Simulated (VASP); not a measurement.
# NaScSe$_{2}$: molecular dynamics (part 1 of 3)

System: NaScSe$_{2}$ (defect cell, 4 atoms in the cell).
Method: Kohn-Sham DFT of a periodic cell, PBE, VASP PAW PBE potentials, recommended, no spin polarisation (VASP 6.6.1).

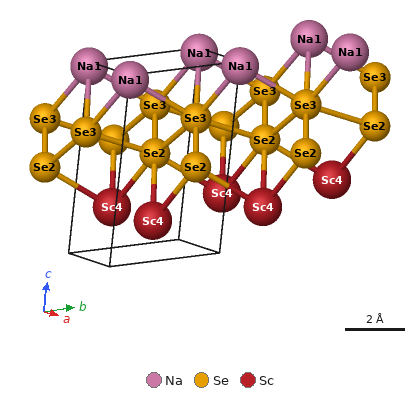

Figure 1. The starting structure (ball-and-stick view of the reduced cell, repeated 1 × 2 × 1, seen slightly off an axis; bonded neighbours outside the cell are drawn too; atoms are numbered from 1 in the order of the input).

INCAR
```
  PREC = Accurate
  ENCUT = 520
  EDIFF = 1E-5
  ISMEAR = -1
  SIGMA = 0.05
  LREAL = F
  LASPH = T
  NELM = 80
  ALGO = Fast
  ISIF = 2
  LWAVE = F
  LCHARG = F
  GGA = PE
  NBANDS = 23
  IBRION = 0
  NSW = 30
  POTIM = 1.5
  TEBEG = 900.0
  TEEND = 900.0
  ISYM = 0
  NELMIN = 4
  RANDOM_SEED = 11204 0 0
  MDALGO = 1
  ANDERSEN_PROB = 0.0
```

KPOINTS
```
regular mesh
0
Gamma
  4 4 2
```

POSCAR
```
NaScSe2
1.0
    1.9334870000      3.3594100000      0.0040110000
   -1.9239990000      3.3539320000      0.0010110000
    0.0021220000     -2.2326700000      6.7813590000
Na Se Sc
1 2 1
Direct
    0.0367930000      0.9918720000      0.0215870000
    0.4680520000      0.5008020000      0.4834860000
    0.8175540000      0.7494640000      0.2904070000
    0.2409820000      0.2596610000      0.7612320000
```

Run on 1 thread of Intel Xeon @ 2.50GHz (Skylake/Cascade Lake), 176 GiB of memory available, shared host.

Run as:
```bash
cat potpaw_PBE.64/Na_pv/POTCAR potpaw_PBE.64/Se/POTCAR potpaw_PBE.64/Sc_sv/POTCAR > POTCAR
mpirun -np 1 vasp_std > vasp.out
```

OSZICAR
```
N       E                     dE             d eps       ncg     rms          rms(c)
DAV:   1     0.317386472957E+03    0.31739E+03   -0.13332E+04   920   0.135E+03
DAV:   2     0.118373994723E+02   -0.30555E+03   -0.29649E+03   927   0.409E+02
DAV:   3    -0.137664918237E+02   -0.25604E+02   -0.23869E+02  1370   0.114E+02
DAV:   4    -0.147302895656E+02   -0.96380E+00   -0.95227E+00  1168   0.227E+01
DAV:   5    -0.147617581838E+02   -0.31469E-01   -0.31455E-01  1292   0.463E+00    0.957E+00
RMM:   6    -0.139263343849E+02    0.83542E+00   -0.36453E+00  1003   0.151E+01    0.508E+00
RMM:   7    -0.132523542422E+02    0.67398E+00   -0.60233E-01  1089   0.572E+00    0.372E+00
RMM:   8    -0.132323366237E+02    0.20018E-01   -0.72012E-01  1127   0.464E+00    0.151E+00
RMM:   9    -0.131826215437E+02    0.49715E-01   -0.91522E-02  1077   0.304E+00    0.772E-01
RMM:  10    -0.131786889684E+02    0.39326E-02   -0.22589E-02  1186   0.108E+00    0.238E-01
RMM:  11    -0.131780339938E+02    0.65497E-03   -0.56187E-03  1193   0.504E-01    0.109E-01
RMM:  12    -0.131780083227E+02    0.25671E-04   -0.15871E-03  1112   0.284E-01    0.631E-02
RMM:  13    -0.131779627628E+02    0.45560E-04   -0.36817E-04  1098   0.144E-01    0.151E-02
RMM:  14    -0.131779694118E+02   -0.66490E-05   -0.97943E-05   847   0.652E-02
      1 T=   869. E= -.12841058E+02 F= -.13177969E+02 E0= -.13158661E+02  EK= 0.33691E+00 SP= 0.00E+00 SK= 0.00E+00
       N       E                     dE             d eps       ncg     rms          rms(c)
DAV:   1    -0.131590791723E+02    0.18884E-01   -0.12169E+00  1158   0.843E+00    0.163E-01
RMM:   2    -0.131622133272E+02   -0.31342E-02   -0.30161E-02  1200   0.167E+00    0.151E-01
RMM:   3    -0.131623998529E+02   -0.18653E-03   -0.69895E-03  1222   0.665E-01    0.427E-02
RMM:   4    -0.131624981917E+02   -0.98339E-04   -0.12257E-03  1248   0.270E-01    0.298E-02
RMM:   5    -0.131625035323E+02   -0.53406E-05   -0.16883E-04   953   0.114E-01    0.142E-02
RMM:   6    -0.131625055936E+02   -0.20613E-05   -0.36607E-05   695   0.640E-02
      2 T=   829. E= -.12841157E+02 F= -.13162506E+02 E0= -.13143139E+02  EK= 0.32135E+00 SP= 0.00E+00 SK= 0.00E+00
       N       E                     dE             d eps       ncg     rms          rms(c)
DAV:   1    -0.131584412006E+02    0.40623E-02   -0.19515E-02  1591   0.325E+00    0.319E-02
RMM:   2    -0.131587005740E+02   -0.25937E-03   -0.25182E-03   925   0.337E-01    0.355E-02
RMM:   3    -0.131587183873E+02   -0.17813E-04   -0.42300E-04  1072   0.194E-01    0.136E-02
RMM:   4    -0.131587224785E+02   -0.40913E-05   -0.46714E-05   735   0.689E-02
      3 T=   819. E= -.12841236E+02 F= -.13158722E+02 E0= -.13139311E+02  EK= 0.31749E+00 SP= 0.00E+00 SK= 0.00E+00
       N       E                     dE             d eps       ncg     rms          rms(c)
DAV:   1    -0.131667555789E+02   -0.80372E-02   -0.77057E-03  1505   0.278E+00    0.154E-02
RMM:   2    -0.131668050457E+02   -0.49467E-04   -0.50824E-04   990   0.175E-01    0.955E-03
RMM:   3    -0.131668157879E+02   -0.10742E-04   -0.11244E-04   813   0.105E-01    0.867E-03
RMM:   4    -0.131668169682E+02   -0.11803E-05   -0.13688E-05   620   0.478E-02
      4 T=   840. E= -.12841121E+02 F= -.13166817E+02 E0= -.13147360E+02  EK= 0.32570E+00 SP= 0.00E+00 SK= 0.00E+00
       N       E                     dE             d eps       ncg     rms          rms(c)
DAV:   1    -0.131868980109E+02   -0.20082E-01   -0.56957E-03  1571   0.296E+00    0.124E-02
RMM:   2    -0.131869120016E+02   -0.13991E-04   -0.15707E-04   909   0.927E-02    0.798E-03
RMM:   3    -0.131869155267E+02   -0.35251E-05   -0.31732E-05   618   0.529E-02    0.517E-03
RMM:   4    -0.131869158032E+02   -0.27647E-06   -0.55232E-06   545   0.411E-02
      5 T=   892. E= -.12841019E+02 F= -.13186916E+02 E0= -.13167401E+02  EK= 0.34590E+00 SP= 0.00E+00 SK= 0.00E+00
       N       E                     dE             d eps       ncg     rms          rms(c)
DAV:   1    -0.132189963433E+02   -0.32081E-01   -0.63027E-03  1484   0.322E+00    0.508E-03
RMM:   2    -0.132190106396E+02   -0.14296E-04   -0.14470E-04   816   0.795E-02    0.345E-03
RMM:   3    -0.132190128799E+02   -0.22402E-05   -0.22265E-05   625   0.438E-02    0.247E-03
RMM:   4    -0.132190132491E+02   -0.36925E-06   -0.44653E-06   539   0.288E-02
      6 T=   975. E= -.12840981E+02 F= -.13219013E+02 E0= -.13199408E+02  EK= 0.37803E+00 SP= 0.00E+00 SK= 0.00E+00
       N       E                     dE             d eps       ncg     rms          rms(c)
DAV:   1    -0.132629653298E+02   -0.43952E-01   -0.70815E-03  1355   0.349E+00    0.455E-03
RMM:   2    -0.132629756632E+02   -0.10333E-04   -0.10320E-04   813   0.706E-02    0.352E-03
RMM:   3    -0.132629769826E+02   -0.13194E-05   -0.15113E-05   573   0.431E-02    0.253E-03
RMM:   4    -0.132629772039E+02   -0.22128E-06   -0.30338E-06   531   0.240E-02
      7 T=  1088. E= -.12840967E+02 F= -.13262977E+02 E0= -.13243255E+02  EK= 0.42201E+00 SP= 0.00E+00 SK= 0.00E+00
       N       E                     dE             d eps       ncg     rms          rms(c)
DAV:   1    -0.133185277650E+02   -0.55551E-01   -0.80084E-03  1310   0.378E+00    0.405E-03
RMM:   2    -0.133185364469E+02   -0.86819E-05   -0.90180E-05   799   0.726E-02    0.307E-03
RMM:   3    -0.133185378153E+02   -0.13684E-05   -0.14221E-05   565   0.419E-02    0.221E-03
RMM:   4    -0.133185380842E+02   -0.26891E-06   -0.32711E-06   516   0.252E-02
      8 T=  1232. E= -.12840967E+02 F= -.13318538E+02 E0= -.13298686E+02  EK= 0.47757E+00 SP= 0.00E+00 SK= 0.00E+00
       N       E                     dE             d eps       ncg     rms          rms(c)
DAV:   1    -0.133852780364E+02   -0.66740E-01   -0.91924E-03  1337   0.409E+00    0.442E-03
RMM:   2    -0.133852853936E+02   -0.73572E-05   -0.77987E-05   808   0.699E-02    0.405E-03
RMM:   3    -0.133852863641E+02   -0.97049E-06   -0.11728E-05   534   0.407E-02    0.185E-03
RMM:   4    -0.133852866241E+02   -0.26002E-06   -0.28892E-06   511   0.230E-02
      9 T=  1404. E= -.12840983E+02 F= -.13385287E+02 E0= -.13365296E+02  EK= 0.54430E+00 SP= 0.00E+00 SK= 0.00E+00
       N       E                     dE             d eps       ncg     rms          rms(c)
DAV:   1    -0.134626285282E+02   -0.77342E-01   -0.10524E-02  1321   0.439E+00    0.427E-03
RMM:   2    -0.134626353770E+02   -0.68487E-05   -0.73754E-05   838   0.685E-02    0.294E-03
RMM:   3    -0.134626365305E+02   -0.11535E-05   -0.12171E-05   550   0.396E-02    0.226E-03
RMM:   4    -0.134626367673E+02   -0.23676E-06   -0.26730E-06   508   0.232E-02
     10 T=  1603. E= -.12841017E+02 F= -.13462637E+02 E0= -.13442503E+02  EK= 0.62162E+00 SP= 0.00E+00 SK= 0.00E+00
       N       E                     dE             d eps       ncg     rms          rms(c)
DAV:   1    -0.135497652460E+02   -0.87129E-01   -0.11977E-02  1110   0.471E+00    0.451E-03
RMM:   2    -0.135497714835E+02   -0.62375E-05   -0.68035E-05   833   0.695E-02    0.282E-03
RMM:   3    -0.135497725082E+02   -0.10248E-05   -0.10928E-05   558   0.384E-02    0.191E-03
RMM:   4    -0.135497727380E+02   -0.22980E-06   -0.27236E-06   516   0.237E-02
     11 T=  1828. E= -.12841079E+02 F= -.13549773E+02 E0= -.13529476E+02  EK= 0.70869E+00 SP= 0.00E+00 SK= 0.00E+00
       N       E                     dE             d eps       ncg     rms          rms(c)
DAV:   1    -0.136456070976E+02   -0.95835E-01   -0.13443E-02  1265   0.503E+00    0.471E-03
RMM:   2    -0.136456146066E+02   -0.75091E-05   -0.80931E-05   875   0.684E-02    0.348E-03
RMM:   3    -0.136456155504E+02   -0.94376E-06   -0.11317E-05   550   0.380E-02    0.229E-03
RMM:   4    -0.136456157521E+02   -0.20174E-06   -0.26625E-06   524   0.234E-02
     12 T=  2075. E= -.12841160E+02 F= -.13645616E+02 E0= -.13625130E+02  EK= 0.80446E+00 SP= 0.00E+00 SK= 0.00E+00
       N       E                     dE             d eps       ncg     rms          rms(c)
DAV:   1    -0.137487947297E+02   -0.10318E+00   -0.14817E-02  1313   0.535E+00    0.508E-03
RMM:   2    -0.137488011697E+02   -0.64400E-05   -0.70285E-05   857   0.670E-02    0.362E-03
RMM:   3    -0.137488021066E+02   -0.93694E-06   -0.10776E-05   536   0.401E-02    0.225E-03
RMM:   4    -0.137488023267E+02   -0.22004E-06   -0.26771E-06   507   0.230E-02
     13 T=  2340. E= -.12841255E+02 F= -.13748802E+02 E0= -.13728124E+02  EK= 0.90755E+00 SP= 0.00E+00 SK= 0.00E+00
       N       E                     dE             d eps       ncg     rms          rms(c)
DAV:   1    -0.138576666844E+02   -0.10886E+00   -0.16234E-02  1315   0.568E+00    0.586E-03
RMM:   2    -0.138576755011E+02   -0.88167E-05   -0.93754E-05   893   0.723E-02    0.381E-03
RMM:   3    -0.138576765954E+02   -0.10943E-05   -0.12752E-05   544   0.400E-02    0.219E-03
RMM:   4    -0.138576768612E+02   -0.26579E-06   -0.31655E-06   522   0.258E-02
     14 T=  2621. E= -.12841360E+02 F= -.13857677E+02 E0= -.13836841E+02  EK= 0.10163E+01 SP= 0.00E+00 SK= 0.00E+00
       N       E                     dE             d eps       ncg     rms          rms(c)
DAV:   1    -0.139703037465E+02   -0.11263E+00   -0.17639E-02  1312   0.599E+00    0.572E-03
RMM:   2    -0.139703133148E+02   -0.95683E-05   -0.10118E-04   905   0.789E-02    0.387E-03
RMM:   3    -0.139703147156E+02   -0.14008E-05   -0.15725E-05   544   0.467E-02    0.255E-03
RMM:   4    -0.139703150086E+02   -0.29305E-06   -0.33614E-06   513   0.277E-02
     15 T=  2911. E= -.12841472E+02 F= -.13970315E+02 E0= -.13949397E+02  EK= 0.11288E+01 SP= 0.00E+00 SK= 0.00E+00
       N       E                     dE             d eps       ncg     rms          rms(c)
DAV:   1    -0.140845462134E+02   -0.11423E+00   -0.18996E-02  1392   0.629E+00    0.620E-03
RMM:   2    -0.140845585707E+02   -0.12357E-04   -0.12820E-04   914   0.812E-02    0.394E-03
RMM:   3    -0.140845601068E+02   -0.15362E-05   -0.16606E-05   547   0.445E-02    0.259E-03
RMM:   4    -0.140845604043E+02   -0.29749E-06   -0.35669E-06   512   0.287E-02
     16 T=  3205. E= -.12841584E+02 F= -.14084560E+02 E0= -.14063674E+02  EK= 0.12430E+01 SP= 0.00E+00 SK= 0.00E+00
       N       E                     dE             d eps       ncg     rms          rms(c)
DAV:   1    -0.141980789304E+02   -0.11352E+00   -0.20229E-02  1320   0.657E+00    0.701E-03
RMM:   2    -0.141980922156E+02   -0.13285E-04   -0.13725E-04   905   0.864E-02    0.397E-03
RMM:   3    -0.141980942866E+02   -0.20711E-05   -0.21738E-05   575   0.509E-02    0.249E-03
RMM:   4    -0.141980946625E+02   -0.37590E-06   -0.43023E-06   519   0.314E-02
     17 T=  3498. E= -.12841683E+02 F= -.14198095E+02 E0= -.14177392E+02  EK= 0.13564E+01 SP= 0.00E+00 SK= 0.00E+00
       N       E                     dE             d eps       ncg     rms          rms(c)
DAV:   1    -0.143084963197E+02   -0.11040E+00   -0.21560E-02  1321   0.683E+00    0.717E-03
RMM:   2    -0.143085140684E+02   -0.17749E-04   -0.18160E-04   925   0.934E-02    0.359E-03
RMM:   3    -0.143085169971E+02   -0.29287E-05   -0.31115E-05   593   0.517E-02    0.252E-03
RMM:   4    -0.143085174990E+02   -0.50195E-06   -0.47451E-06   521   0.328E-02
     18 T=  3782. E= -.12841781E+02 F= -.14308517E+02 E0= -.14288203E+02  EK= 0.14667E+01 SP= 0.00E+00 SK= 0.00E+00
       N       E                     dE             d eps       ncg     rms          rms(c)
DAV:   1    -0.144133687445E+02   -0.10485E+00   -0.22739E-02  1312   0.706E+00    0.818E-03
RMM:   2    -0.144133862354E+02   -0.17491E-04   -0.17891E-04   931   0.970E-02    0.396E-03
RMM:   3    -0.144133887768E+02   -0.25414E-05   -0.27340E-05   593   0.535E-02    0.279E-03
RMM:   4    -0.144133892391E+02   -0.46230E-06   -0.49076E-06   517   0.342E-02
     19 T=  4053. E= -.12841866E+02 F= -.14413389E+02 E0= -.14393720E+02  EK= 0.15715E+01 SP= 0.00E+00 SK= 0.00E+00
       N       E                     dE             d eps       ncg     rms          rms(c)
DAV:   1    -0.145102866425E+02   -0.96898E-01   -0.23671E-02  1368   0.726E+00    0.726E-03
RMM:   2    -0.145103010439E+02   -0.14401E-04   -0.14780E-04   918   0.948E-02    0.438E-03
RMM:   3    -0.145103034868E+02   -0.24429E-05   -0.25704E-05   587   0.569E-02    0.325E-03
RMM:   4    -0.145103039685E+02   -0.48168E-06   -0.45751E-06   511   0.341E-02
     20 T=  4302. E= -.12841927E+02 F= -.14510304E+02 E0= -.14491529E+02  EK= 0.16684E+01 SP= 0.00E+00 SK= 0.00E+00
       N       E                     dE             d eps       ncg     rms          rms(c)
DAV:   1    -0.145969473482E+02   -0.86644E-01   -0.24439E-02  1372   0.742E+00    0.861E-03
RMM:   2    -0.145969620108E+02   -0.14663E-04   -0.14899E-04   916   0.943E-02    0.633E-03
RMM:   3    -0.145969638546E+02   -0.18438E-05   -0.23432E-05   594   0.558E-02    0.324E-03
RMM:   4    -0.145969643009E+02   -0.44628E-06   -0.47286E-06   513   0.344E-02
     21 T=  4526. E= -.12841968E+02 F= -.14596964E+02 E0= -.14579241E+02  EK= 0.17550E+01 SP= 0.00E+00 SK= 0.00E+00
       N       E                     dE             d eps       ncg     rms          rms(c)
DAV:   1    -0.146712819540E+02   -0.74318E-01   -0.25092E-02  1418   0.756E+00    0.881E-03
RMM:   2    -0.146712980580E+02   -0.16104E-04   -0.16686E-04   917   0.982E-02    0.448E-03
RMM:   3    -0.146713003768E+02   -0.23188E-05   -0.24235E-05   574   0.558E-02    0.364E-03
RMM:   4    -0.146713008182E+02   -0.44138E-06   -0.50014E-06   510   0.359E-02
     22 T=  4717. E= -.12841972E+02 F= -.14671301E+02 E0= -.14654649E+02  EK= 0.18293E+01 SP= 0.00E+00 SK= 0.00E+00
       N       E                     dE             d eps       ncg     rms          rms(c)
DAV:   1    -0.147316895986E+02   -0.60389E-01   -0.25674E-02  1411   0.765E+00    0.750E-03
RMM:   2    -0.147317072154E+02   -0.17617E-04   -0.18244E-04   925   0.101E-01    0.528E-03
RMM:   3    -0.147317095099E+02   -0.22945E-05   -0.25358E-05   586   0.570E-02    0.439E-03
RMM:   4    -0.147317100036E+02   -0.49369E-06   -0.55120E-06   512   0.354E-02
     23 T=  4873. E= -.12841905E+02 F= -.14731710E+02 E0= -.14716016E+02  EK= 0.18898E+01 SP= 0.00E+00 SK= 0.00E+00
       N       E                     dE             d eps       ncg     rms          rms(c)
DAV:   1    -0.147773555441E+02   -0.45646E-01   -0.26260E-02  1314   0.770E+00    0.818E-03
RMM:   2    -0.147773747456E+02   -0.19201E-04   -0.20354E-04   927   0.110E-01    0.460E-03
RMM:   3    -0.147773784511E+02   -0.37055E-05   -0.35950E-05   601   0.644E-02    0.368E-03
RMM:   4    -0.147773791361E+02   -0.68499E-06   -0.61632E-06   514   0.401E-02
     24 T=  4992. E= -.12841731E+02 F= -.14777379E+02 E0= -.14762446E+02  EK= 0.19356E+01 SP= 0.00E+00 SK= 0.00E+00
       N       E                     dE             d eps       ncg     rms          rms(c)
DAV:   1    -0.148084146757E+02   -0.31036E-01   -0.26860E-02  1386   0.771E+00    0.911E-03
RMM:   2    -0.148084389012E+02   -0.24225E-04   -0.25430E-04   927   0.120E-01    0.567E-03
RMM:   3    -0.148084428667E+02   -0.39655E-05   -0.38157E-05   623   0.687E-02    0.371E-03
RMM:   4    -0.148084436903E+02   -0.82363E-06   -0.67072E-06   516   0.421E-02
     25 T=  5072. E= -.12841440E+02 F= -.14808444E+02 E0= -.14794024E+02  EK= 0.19670E+01 SP= 0.00E+00 SK= 0.00E+00
       N       E                     dE             d eps       ncg     rms          rms(c)
DAV:   1    -0.148260553068E+02   -0.17612E-01   -0.27477E-02  1338   0.769E+00    0.102E-02
RMM:   2    -0.148260805166E+02   -0.25210E-04   -0.26178E-04   931   0.125E-01    0.804E-03
RMM:   3    -0.148260845528E+02   -0.40362E-05   -0.38454E-05   621   0.693E-02    0.449E-03
RMM:   4    -0.148260854438E+02   -0.89104E-06   -0.74045E-06   522   0.465E-02
     26 T=  5119. E= -.12841067E+02 F= -.14826085E+02 E0= -.14811926E+02  EK= 0.19850E+01 SP= 0.00E+00 SK= 0.00E+00
       N       E                     dE             d eps       ncg     rms          rms(c)
DAV:   1    -0.148325498646E+02   -0.64653E-02   -0.27849E-02  1400   0.765E+00    0.113E-02
RMM:   2    -0.148325752550E+02   -0.25390E-04   -0.26984E-04   924   0.129E-01    0.870E-03
RMM:   3    -0.148325800704E+02   -0.48155E-05   -0.44560E-05   627   0.724E-02    0.376E-03
RMM:   4    -0.148325809325E+02   -0.86211E-06   -0.69755E-06   518   0.447E-02
     27 T=  5137. E= -.12840588E+02 F= -.14832581E+02 E0= -.14818465E+02  EK= 0.19920E+01 SP= 0.00E+00 SK= 0.00E+00
       N       E                     dE             d eps       ncg     rms          rms(c)
DAV:   1    -0.148311337158E+02    0.14464E-02   -0.27888E-02  1336   0.759E+00    0.113E-02
RMM:   2    -0.148311598589E+02   -0.26143E-04   -0.27129E-04   930   0.131E-01    0.106E-02
RMM:   3    -0.148311643889E+02   -0.45300E-05   -0.43191E-05   688   0.726E-02    0.525E-03
RMM:   4    -0.148311653518E+02   -0.96289E-06   -0.76509E-06   532   0.468E-02
     28 T=  5135. E= -.12840054E+02 F= -.14831165E+02 E0= -.14816983E+02  EK= 0.19911E+01 SP= 0.00E+00 SK= 0.00E+00
       N       E                     dE             d eps       ncg     rms          rms(c)
DAV:   1    -0.148255623671E+02    0.56020E-02   -0.27887E-02  1280   0.755E+00    0.133E-02
RMM:   2    -0.148255893101E+02   -0.26943E-04   -0.28512E-04   935   0.135E-01    0.812E-03
RMM:   3    -0.148255945203E+02   -0.52102E-05   -0.49279E-05   652   0.801E-02    0.376E-03
RMM:   4    -0.148255954796E+02   -0.95927E-06   -0.80127E-06   529   0.469E-02
     29 T=  5122. E= -.12839525E+02 F= -.14825595E+02 E0= -.14811395E+02  EK= 0.19861E+01 SP= 0.00E+00 SK= 0.00E+00
       N       E                     dE             d eps       ncg     rms          rms(c)
DAV:   1    -0.148196502350E+02    0.59443E-02   -0.27668E-02  1392   0.754E+00    0.115E-02
RMM:   2    -0.148196787436E+02   -0.28509E-04   -0.29130E-04   928   0.135E-01    0.829E-03
RMM:   3    -0.148196837200E+02   -0.49764E-05   -0.53046E-05   706   0.747E-02    0.449E-03
RMM:   4    -0.148196846328E+02   -0.91282E-06   -0.84801E-06   540   0.484E-02
     30 T=  5108. E= -.12839025E+02 F= -.14819685E+02 E0= -.14805628E+02  EK= 0.19807E+01 SP= 0.00E+00 SK= 0.00E+00
```

Parts of OUTCAR
```
PREC = Accurate
   ENCUT = 520
   EDIFF = 1E-5
   ISMEAR = -1
   LREAL = F
   LASPH = T
   NELM = 80
   ISIF = 2
   GGA = PE
   IBRION = 0
   NSW = 30
   POTIM = 1.5
   TEBEG = 900.0
   ISYM = 0
   NELMIN = 4

 ion  position               nearest neighbor table
   1  0.037  0.992  0.022-   4 2.79   4 2.80   4 2.96
   2  0.468  0.501  0.483-   3 2.36   3 2.65   3 2.77   4 2.89   4 2.92   4 2.96
   3  0.818  0.749  0.290-   2 2.36   2 2.65   2 2.77
   4  0.241  0.260  0.761-   1 2.79   1 2.80   2 2.89   2 2.92   2 2.96   1 2.96

IMPORTANT INFORMATION: All symmetrisations will be switched off!
NOSYMM: (Re-)initialisation of all symmetry stuff for point group C_1.

----------------------------------------------------------------------------------------

                                     Primitive cell

  volume of cell :      87.8285

  direct lattice vectors                    reciprocal lattice vectors
     1.933487000  3.359410000  0.004011000     0.258987261  0.148554552  0.048828520
    -1.923999000  3.353932000  0.001011000    -0.259486487  0.149287012  0.049231911
     0.002122000 -2.232670000  6.781359000    -0.000114499 -0.000110123  0.147426847

  length of vectors
     3.876083541  3.866604846  7.139443236     0.302534428  0.303386931  0.147426933

  position of ions in fractional coordinates (direct lattice)
     0.036793000  0.991872000  0.021587000
     0.468052000  0.500802000  0.483486000
     0.817554000  0.749464000  0.290407000
     0.240982000  0.259661000  0.761232000
```

Cost: the PBE dynamics run behind this (4 atoms in its input) took 12 min of wall time on one MPI rank of Intel Xeon Platinum 8259CL (Skylake/Cascade Lake). The machine was shared, so the time is rough.
